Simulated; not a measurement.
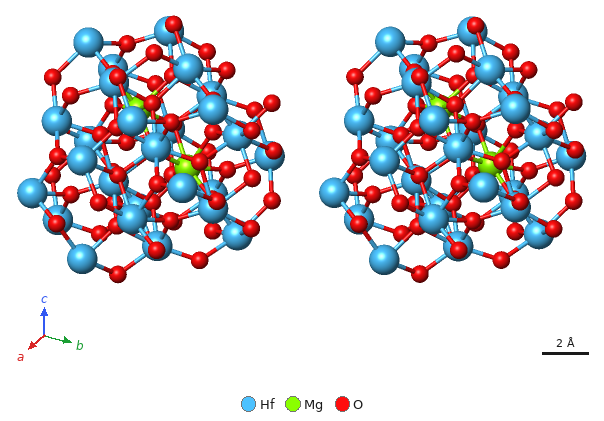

Two geometries of a defect cell of composition Hf30Mg2O64, drawn at one scale. One is the start of a relaxation, the other its converged end. Style: ball-and-stick. Shown: the atoms within 5.8 Å of the atom that moves most (axes of the cell of the calculation (origin shifted)), from a free direction.

The calculation used DFT, PBEsol, PAW, plane waves. Settings: plane-wave cutoff 420 eV; k-point mesh 1 × 1 × 1; mesh shifted by (0.25, 0.25, 0.25); collinear spin; atoms relaxed in a fixed cell; force threshold 0.03 eV/Å; at most 80 steps.

**Which one is relaxed?**

The right one is the relaxed one. The largest move is that of an O atom, 0.16 Å along [3 2 −2]. Largest moves by element: O 0.16 Å, Mg 0.15 Å, Hf 0.10 Å. The lattice vectors keep their values. Near-neighbour distances that change, for instance: Mg–O 2.195 → 2.420 Å, Mg–O 2.115 → 2.336 Å, Mg–O 2.096 → 2.301 Å, Hf–O 2.249 → 2.127 Å. Bond angles that change, for instance: Mg–O–Mg 109.3° → 101.1°, Hf–O–Hf 128.7° → 135.1°, Hf–O–Mg 107.3° → 112.8°. The energy falls by 1.541 eV per cell of the calculation in 6 geometry steps. Largest force component: 1.8 eV/Å at the start, 0.028 eV/Å at the end. The program noted that the starting moments weren't kept. The run may lie on a higher electronic state than the lowest, so the end point isn't shown to be the ground-state structure.

Run time: the PBEsol relaxation behind this (96 atoms in its input) took 29 s of wall time on one NVIDIA GB200 GPU, with 8 threads of Arm Neoverse V2. Launch command: `dft run in.yaml --threads 8 --pin off --max-ram 118750MiB --runs-dir r --events-out ev --progress --plain --backend cuda --devices 0, --max-vram 170GiB`. The host was shared, and the program was a development build.
